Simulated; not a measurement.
**One crystal, many levels of theory: PbO (honeycomb monolayer)**

Which level of theory is worth its cost for the gap of PbO (honeycomb monolayer)?

Program: an electronic-structure code. Level of theory: density functionals, hybrids and G0W0, plane waves, PAW. Results are calculated unless marked as measured.

## 1. The starting structure

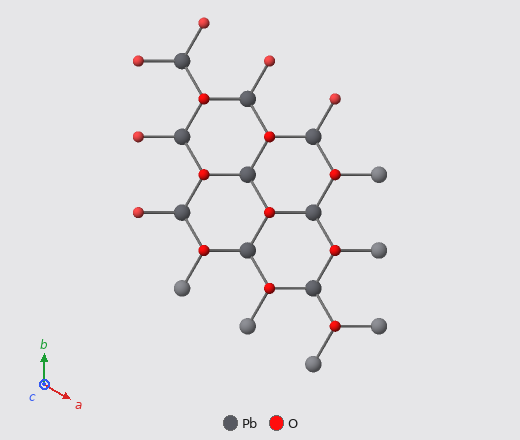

The cell as given, from above (lead dark grey, oxygen red). 3×3×1 cells are drawn. Some periodic images of atoms are drawn too.

The cell holds 2 atoms: 1 Pb and 1 O. Cell: a = 3.617 Å, b = 3.617 Å, c = 25.000 Å, α = 90.0°, β = 90.0°, γ = 120.0°. Vacuum lies along c.

The structure was relaxed with PBE. The runs that relaxed it are not among those shown. Spin-orbit coupling is left out unless a step names it. The default PAW set here is soft_2. Its files were made with PBE. The Coulomb interaction is cut off across the vacuum.

## 2. PBE on the 6×6×1 mesh

The cheap functional maps the bands first; the places of the edges decide which points the dearer methods must see.

This step: DFT, PBE, plane waves, PAW.

Input file input.yaml:

```yaml
crystal:
  lattice:
    - [3.616875005, 0.0, 0.0]
    - [-1.8084375025, 3.1323056367, 0.0]
    - [0.0, 0.0, 25.0]
  atoms:
    - { symbol: Pb, position: [0.3333333333, 0.6666666667, 0.4816239087] }
    - { symbol: O, position: [0.6666666667, 0.3333333333, 0.5183760913] }
  periodic: [true, true, false]
kpoints:
  mp_grid: { grid: [6, 6, 1] }
  band_path:
    path:
      - [0, 0, 0]
      - [0.5, 0, 0]
      - [0.3333333333333, 0.3333333333333, 0]
      - [0, 0, 0]
    npoints: 10
hamiltonian:
  xc: pbe
scf:
  occupations: { method: fermi_dirac, width: 0.02 }
  n_extra_bands: 4
output:
  eigenvalues: true
  forces: true
  stress: true
  write_density: true
  write_potential: true
  elf: true
  volumetric_format: npy
```

On the command line:

```console
dft run input.yaml --threads 4 --pin off --max-ram 13824MiB --backend cpu --events-out ev --progress --plain --runs-dir out
```

Numbers of over 12 decimals in the logs are rounded to 6 here.

Output:

```text
scf.n_extra_bands = 4 over 10 filled bands (N_el = 20.0): the run solves 14 bands
Engine: dft, aarch64-unknown-linux-gnu
Pseudopotentials: kind: paw
Pseudopotential: Pb, paw, valence charge 14, recommended cutoff 420 eV (normal), Pb.paw
Pseudopotential: O, paw, valence charge 6, recommended cutoff 420 eV (normal), O.paw
Functional definition: PBE
  parameter kappa = 0.804
  parameter beta = 0.066725
  exchange = pbe_x(kappa = kappa, mu = beta*pi^2/3)
  correlation = pbe_c(beta = beta)
Crystal: 2 atoms, lattice volume = 283.229 Å³
Basis set: ecut = 420 eV, 5507 PW (Γ), exchange–correlation on 50×50×360 points (8 copies of the dense FFT grid, shifted against one another)
Bands: 14, of which v1, the nominal top of the filled ones, is band 10 counted from 1 (9 counted from 0)
Symmetry: 6 space group operations
Space group: P3m1 (ITA 156), of the structure as read, at distance tolerance 6.6e-5 Å
k-points: 7 of 36 (time reversal used)
Non-local potential: Pb, projectors of the file, l = 0: 2, l = 1: 2, l = 2: 2, l = 3: 2
Non-local potential: O, projectors of the file, l = 0: 2, l = 1: 2, l = 2: 1
PAW form: soft (Blöchl's): semilocal exchange-correlation on the pseudo side does not see the compensation charge
PAW one-centre angular grid: Pb, 590 points (default); XC on 64 Gauss nodes
PAW one-centre angular grid: O, 110 points (default); XC on 64 Gauss nodes
Initial density: superposition of atomic densities (neutral atoms: chi_scale 0, normalization atom), corrected by the library's trained network
Initial wavefunctions: pseudopotential atomic-orbital guess
Functional: x = pbe(κ = 0.804, μ = 0.219515), c = pbe(β = 0.066725)
SCF iter   1: F=—  HF=-12472.898325 eV  |F-HF|=—  |Δ(HF+E_count)|=         —  Δρ=2.02e-3  dr2=1.72e-2  ethr=1.77e-3  ⟨swp⟩=10.7  Hψ=884  notcnv=0
preconditioner: auto → none  [insulator: Δε(μ)=1.837 eV  Ē_g=15.703 eV  σ=0.020 eV  W_gap=1.00  n_scr=12 (ndim 8)  ℏωp=9.9 eV  f_vac=0.801  D(μ)=0.00/eV (n_scr^D=0)  ε∞_Penn≈1.4]
SCF iter   2: F=—  HF=-12472.905187 eV  |F-HF|=—  |Δ(HF+E_count)|=   6.86e-3  Δρ=2.94e-3  dr2=5.52e-2  ethr=8.60e-5  ⟨swp⟩=3.9  Hψ=314  notcnv=0
SCF iter   3: F=—  HF=-12472.898287 eV  |F-HF|=—  |Δ(HF+E_count)|=   6.90e-3  Δρ=1.13e-3  dr2=4.74e-3  ethr=8.60e-5  ⟨swp⟩=4.9  Hψ=263  notcnv=0
SCF iter   4: F=—  HF=-12472.897920 eV  |F-HF|=—  |Δ(HF+E_count)|=   3.68e-4  Δρ=2.48e-4  dr2=1.70e-4  ethr=2.37e-5  ⟨swp⟩=3.9  Hψ=218  notcnv=0
SCF iter   5: F=—  HF=-12472.897975 eV  |F-HF|=—  |Δ(HF+E_count)|=   5.47e-5  Δρ=4.58e-5  dr2=8.36e-6  ethr=8.51e-7  ⟨swp⟩=3.1  Hψ=219  notcnv=0
SCF iter   6: F=—  HF=-12472.898003 eV  |F-HF|=—  |Δ(HF+E_count)|=   2.83e-5  Δρ=1.86e-5  dr2=6.62e-7  ethr=4.18e-8  ⟨swp⟩=3.7  Hψ=232  notcnv=0
SCF iter   7: F=-12472.898006 eV  HF=-12472.898006 eV  |F-HF|=7.57e-8  |Δ(HF+E_count)|=   2.77e-6  Δρ=4.13e-6  dr2=3.44e-8  ethr=5.00e-10  ⟨swp⟩=21.0  Hψ=1082  notcnv=0
SCF 1 converged in 7 iterations: F = -12472.898006 eV  dr2 = 3.44e-8
[...]
NSCF: frozen V_eff on 31 k-points
WARN: The output density's exchange-correlation potential varies sharply where the density is thin. Do not read a vacuum level from v_tot or v_xc, or from such a field of the output density. On a cell that repeats whose density bears no net charge and no dipole along the vacuum's axis use v_es (v_loc + v_h of the components); under efield.dipole_correction with no amplitude use v_es + v_field, which holds any externa [...]
SCF converged after 7 iterations
Free energy (F): -12472.898006 eV
Harris-Foulkes:  -12472.898006 eV  (|F-HF|=7.57e-8)
Internal energy: -12472.898006 eV  (E = F + TS)
E sigma→0 (E₀):  -12472.898006 eV
Fermi energy:    -4.884224 eV
--- Per-component energies (eV) ---
  E_band       = -325.311967
  E_kinetic    = 461.628689
  E_local      = -18949.163010  (includes V_loc(G=0)·N_el)
  E_nonlocal   = 398.739683
  E_hartree    = 9179.566951
  E_xc         = -293.509401
  E_vxc        = -225.112268  (∫ρ·V_xc dr)
  E_paw        = -10563.696834  (= ΣΔE_a)
  E_vpaw       = -370.536836  (= ΣTr[D̂ρ^β])
  E_aug_tail   = 0.002389  (compensation charges beyond the density's cutoff)
  E_ewald      = 7293.533528
  E_smearing   = -0.000000  (= −TS)
  E_closure    = 0.000000  (closes the sum)
  Σ components = -12472.898006   (vs F -12472.898006, Δ=0.00e0)
--- Forces (eV/Å), atoms counted from 1 ---
  atom   1  Pb     0.00000000    -0.00000000    -0.00233737
  atom   2  O      0.00000000     0.00000000     0.00221918
  max |Σ_I F_I| component: 1.18e-4 eV/Å
--- 2D stress c σ (N/m, compression-positive) ---
        0.031594      -0.000000       0.000000
       -0.000000       0.031594       0.000000
        0.000000       0.000000       0.000000
  P = ½ c Tr σ = 0.0316 N/m
--- Band table (eV; the first three rows and the last of 7) ---
  k-point 0: bands = [... 6 lower, -12.3097, -7.0755, -7.0755, -6.2554, -4.0207, -1.3580 (-1.4094°), -0.3831, 0.8646]
  k-point 1: bands = [... 6 lower, -12.3000, -7.7425, -7.2822, -5.9275, -3.3119, -0.9473 (-0.9928°), -0.1348, 0.1942]
  k-point 2: bands = [... 6 lower, -12.4908, -8.1309, -7.6865, -5.8231, -2.7366, -1.3827 (-1.3826°), 0.3376, 1.2564]
  k-point 6: bands = [... 6 lower, -12.6252, -9.1172, -7.3230, -5.9054, -2.0634, -1.1761, -0.2710, 2.8095]
  ° read free of the cell's end (the report's vacuum.weakly_bound_levels)
```

Wall time 2.6 s (4 threads of Arm Neoverse V1, shared host); peak memory 0.49 GiB.

In the SCF lines HF is the Harris–Foulkes energy and dr2 the Hartree energy of the density residual, in eV; the loop may stop once dr2 is under the threshold and the program's other checks hold. Hψ counts applications of the Hamiltonian.

This step gave:

```
filled bands                    : 10
gap                             : 1.764 eV
valence top at                  : k = (0.200, 0.200, 0.000)
conduction bottom at            : Γ
least direct gap                : 2.235 eV
cell height                     : 25 Å
thickness between outer atoms   : 0.9188 Å
ionisation potential (top face) : 7.109 eV
electron affinity (top face)    : 5.345 eV
```

The gap is indirect, with the least direct gap 0.47 eV higher.

## 3. PBE+SOC on the 9×9×1 mesh

Spin-orbit coupling can split or shift the edges; a non-collinear run measures by how much.

This step: DFT, PBE with spin-orbit coupling, plane waves, PAW.

input.yaml: that of step 2 with these lines changed.

```diff
@@ -10,3 +10,3 @@
 kpoints:
-  mp_grid: { grid: [6, 6, 1] }
+  mp_grid: { grid: [9, 9, 1] }
   band_path:
@@ -21,4 +21,7 @@
 scf:
-  occupations: { method: fermi_dirac, width: 0.02 }
-  n_extra_bands: 4
+  occupations: { method: fixed }
+  n_extra_bands: 8
+magnetization:
+  noncollinear: true
+  spin_orbit: true
 output:
```

Output:

```text
[...]
non-collinear run that drives no moment, with spin-orbit: no starting moment large enough to seed its density (crystal.atoms[].spin), no starting occupations that ask for one, no magnetisation constraint and no magnetic field, so the semilocal B_xc is pinned to zero
Crystal: 2 atoms, lattice volume = 283.229 Å³
Basis set: ecut = 420 eV, 5507 PW (Γ), exchange–correlation on 50×50×360 points (8 copies of the dense FFT grid, shifted against one another)
Bands: 28, of which v1, the nominal top of the filled ones, is band 20 counted from 1 (19 counted from 0)
Symmetry: 6 space group operations + 6 with time reversal
[...]
k-points: 12 of 81 (time reversal used)
Projection manifold: j_resolved (fully-relativistic pseudo-atomic orbitals)
[...]
--- Forces (eV/Å), atoms counted from 1 ---
  atom   1  Pb     0.00000000    -0.00000000    -0.04653486
  atom   2  O      0.00000000     0.00000000     0.04653887
  max |Σ_I F_I| component: 4.01e-6 eV/Å
--- 2D stress c σ (N/m, compression-positive) ---
       -0.079726      -0.000000      -0.000000
       -0.000000      -0.079726       0.000000
        0.000000       0.000000       0.000000
  P = ½ c Tr σ = -0.0797 N/m
--- Band table (eV; the first three rows and the last of 12) ---
  k-point 0: bands = [... 16 lower, -7.1140, -7.1140, -6.3131, -6.3131, -4.1051, -4.1051, -1.3457 (-1.3837°), -1.3457 (-1.3837°), ... 4 higher]
  k-point 1: bands = [... 16 lower, -7.2679, -7.2248, -6.1067, -6.0968, -3.8464, -3.6924, -1.2022 (-1.2302°), -1.1466 (-1.1866°), ... 4 higher]
  k-point 2: bands = [... 16 lower, -7.5162, -7.4585, -5.9142, -5.9006, -3.1330, -2.9548, -1.3121 (-1.3123°), -0.8394 (-0.8433°), ... 4 higher]
  k-point 11: bands = [... 16 lower, -7.5259, -7.3106, -5.9539, -5.9337, -2.3501, -1.8632, -1.7870, -0.8469, ... 4 higher]
  ° read free of the cell's end (the report's vacuum.weakly_bound_levels)
[key lines of the parts left out:]
SCF converged after 10 iterations
Magnetization: |M| = 0.0000 μB,  M = (+0.0000, +0.0000, +0.0000) μB
Free energy (F): -12511.396153 eV
Fermi energy:    -5.839594 eV
```

Wall time 24 s (4 threads); peak memory 1.1 GiB.

Numbers from this step:

```
filled bands                    : 20
gap                             : 1.723 eV
valence top at                  : k = (0.200, 0.200, 0.000)
conduction bottom at            : Γ
least direct gap                : 2.173 eV
cell height                     : 25 Å
thickness between outer atoms   : 0.9188 Å
ionisation potential (top face) : 7.096 eV
electron affinity (top face)    : 5.372 eV
```

The gap stands −0.04 eV against PBE.

## 4. r2SCAN on the 9×9×1 mesh

The meta-GGA depends on the orbitals through the kinetic-energy density, which usually opens the gap somewhat.

This step: DFT, r2SCAN, plane waves, PAW.

Input file input.yaml:

```yaml
crystal:
  lattice:
    - [3.616875005, 0.0, 0.0]
    - [-1.8084375025, 3.1323056367, 0.0]
    - [0.0, 0.0, 25.0]
  atoms:
    - { symbol: Pb, position: [0.3333333333, 0.6666666667, 0.4816239087] }
    - { symbol: O, position: [0.6666666667, 0.3333333333, 0.5183760913] }
  periodic: [true, true, false]
kpoints:
  mp_grid: { grid: [9, 9, 1] }
  band_path:
    path:
      - [0.0, 0.0, 0.0]
      - [0.5, 0.0, 0.0]
      - [0.3333333333, 0.3333333333, 0.0]
      - [0.2, 0.2, 0.0]
    npoints: 1
hamiltonian:
  xc: r2scan
scf:
  occupations: { method: fixed }
  n_extra_bands: 4
output:
  eigenvalues: true
  forces: true
  stress: true
```

Output:

```text
[...]
Crystal: 2 atoms, lattice volume = 283.229 Å³
Basis set: ecut = 500 eV, 7303 PW (Γ), exchange–correlation on 108×108×768 points (64 copies of the dense FFT grid, shifted against one another)
Bands: 14, of which v1, the nominal top of the filled ones, is band 10 counted from 1 (9 counted from 0)
Symmetry: 6 space group operations
[...]
k-point 0: bands = [... 6 lower, -12.7187, -7.3942, -7.3942, -6.5346, -3.9251, -1.1585, -0.2062, 1.1670]
  k-point 1: bands = [... 6 lower, -12.7018, -7.7814, -7.4928, -6.3309, -3.5637, -0.9686, -0.0299, 1.0350]
  k-point 2: bands = [... 6 lower, -12.7178, -8.2853, -7.7391, -6.1407, -2.7652, -0.7305 (-0.7359°), -0.3203, 0.5829]
  k-point 11: bands = [... 6 lower, -12.9819, -9.4384, -7.6619, -6.1789, -1.9378, -1.0033, -0.0542, 3.2111]
  ° read free of the cell's end (the report's vacuum.weakly_bound_levels)
[key lines of the parts left out:]
SCF converged after 8 iterations
Free energy (F): -12488.474635 eV
Fermi energy:    -6.083131 eV
P = ½ c Tr σ = -1.3616 N/m
```

The job ended after 6.4 s (4 threads; peak memory 0.96 GiB; 23 s of CPU time).

This step gave:

| Item | Value |
| --- | --- |
| gap | 2.148 eV |
| valence top at | k = (0.200, 0.200, 0.000) |
| conduction bottom at | Γ |
| least direct gap | 2.609 eV |
| ionisation potential (top face) | 7.431 eV |
| electron affinity (top face) | 5.282 eV |

The gap stands +0.38 eV against PBE.

## 5. HSE06 on the 6×6×1 mesh

The screened hybrid is the usual rung above semilocal functionals: a quarter of exact exchange, cut off beyond a few ångström.

This step: DFT, HSE06, plane waves, PAW.

input.yaml: that of step 4 with these lines changed.

```diff
@@ -10,3 +10,3 @@
 kpoints:
-  mp_grid: { grid: [9, 9, 1] }
+  mp_grid: { grid: [6, 6, 1] }
   band_path:
@@ -19,3 +19,3 @@
 hamiltonian:
-  xc: r2scan
+  xc: hse06
 scf:
@@ -23,5 +23,4 @@
   n_extra_bands: 4
+  convergence: { dr2_threshold: 1.0e-10 }
 output:
   eigenvalues: true
-  forces: true
-  stress: true
```

Output:

```text
[...]
davidson cushion auto → on  (no smearing: the cushion is to keep the highest requested band from converging to the state above it; pin scf.eigensolver.cushion to override)
Crystal: 2 atoms, lattice volume = 283.229 Å³
Basis set: ecut = 420 eV, 5507 PW (Γ)
Bands: 14, of which v1, the nominal top of the filled ones, is band 10 counted from 1 (9 counted from 0)
Symmetry: 6 space group operations
[...]
k-points: 7 of 36 (time reversal used)
[...]
--- Band table (eV; the first three rows and the last of 7) ---
  k-point 0: bands = [... 6 lower, -13.3609, -8.0046, -8.0046, -7.1613, -3.8513, -1.3721, -0.4223, 1.0055]
  k-point 1: bands = [... 6 lower, -13.3468, -8.7357, -8.2280, -6.7897, -3.0936, -0.9420, -0.0539, 0.4892]
  k-point 2: bands = [... 6 lower, -13.5642, -9.1733, -8.6629, -6.6040, -2.4829, -1.0747, 0.3833, 1.2682]
  k-point 6: bands = [... 6 lower, -13.7065, -10.1574, -8.4668, -6.4980, -1.8172, -0.8801, 0.2770, 2.9906]
  the weakly bound empty levels are not read free of the cell's end (exact_exchange)
[key lines of the parts left out:]
Free energy (F): -12476.029516 eV
Fermi energy:    -6.498029 eV
```

Run time: 61 s. Hardware: 4 threads; peak memory 1.6 GiB.

This step gave:

| Property | Result |
| --- | --- |
| gap | 2.647 eV |
| valence top at | K |
| conduction bottom at | Γ |
| least direct gap | 3.310 eV |
| ionisation potential (top face) | 7.917 eV |
| electron affinity (top face) | 5.271 eV |

The gap stands +0.88 eV against PBE, and the valence top moves to (0.333, 0.333, 0.000).

## 6. PBE0 on the 6×6×1 mesh

PBE0 keeps its quarter of exact exchange at all distances, which suits crystals with ε∞ near 4 best.

This step: DFT, PBE0, plane waves, PAW.

input.yaml: that of step 5 with these lines changed.

```diff
@@ -19,3 +19,3 @@
 hamiltonian:
-  xc: hse06
+  xc: pbe0
 scf:
@@ -23,3 +23,2 @@
   n_extra_bands: 4
-  convergence: { dr2_threshold: 1.0e-10 }
 output:
```

Output:

```text
[...]
Crystal: 2 atoms, lattice volume = 283.229 Å³
Basis set: ecut = 420 eV, 5507 PW (Γ)
Bands: 14, of which v1, the nominal top of the filled ones, is band 10 counted from 1 (9 counted from 0)
Symmetry: 6 space group operations
[...]
k-points: 7 of 36 (time reversal used)
[...]
SCF iter   1: F=—  HF=-12472.900370 eV  |F-HF|=—  |Δ(HF+E_count)|=         —  Δρ=2.07e-3  dr2=1.84e-2  ethr=1.77e-3  ⟨swp⟩=16.3  Hψ=585  notcnv=0
[...]
--- Band table (eV; the first three rows and the last of 7) ---
  k-point 0: bands = [... 6 lower, -13.7818, -8.3907, -8.3907, -7.5655, -3.5235, -1.2560, -0.2936, 1.1770]
  k-point 1: bands = [... 6 lower, -13.7667, -9.1372, -8.6159, -7.1846, -2.7570, -0.8207, 0.0982, 0.8080]
  k-point 2: bands = [... 6 lower, -13.9827, -9.5824, -9.0538, -6.9898, -2.1441, -0.7328, 0.5082, 1.4160]
  k-point 6: bands = [... 6 lower, -14.1237, -10.5721, -8.8703, -6.8677, -1.4711, -0.5309, 0.6528, 3.2625]
  the weakly bound empty levels are not read free of the cell's end (exact_exchange)
[key lines of the parts left out:]
Free energy (F): -12473.075735 eV
Fermi energy:    -6.867724 eV
```

Run time: 58 s. Hardware: 4 threads; peak memory 1.6 GiB.

Numbers from this step:

* gap: 3.344 eV
* valence top at: K
* conduction bottom at: Γ
* least direct gap: 4.042 eV
* ionisation potential (top face): 8.292 eV
* electron affinity (top face): 4.948 eV

The gap stands +1.58 eV against PBE, and the valence top moves to (0.333, 0.333, 0.000).

(Continued in part 2 of 2.)

[Paths, hosts, dates, memory and timing lines, banners, echoed tables and standing remarks are left out of the program output.]

[Logs are printed without paths, hosts, clocks, repeated set-up lines and the standing remarks that a program may print on its own settings, such as how far it seeks lower states.]

[Runs of the session that timed out or met a known fault of the program may be left out.]

[Cells called generated may have been cut or substituted from an entry of the Crystallography Open Database or the Materials Project.]

[Hosts, paths, dates, database ids (printed as entryN), source tags and the programs' standing remarks are cut or masked in the printed files.]
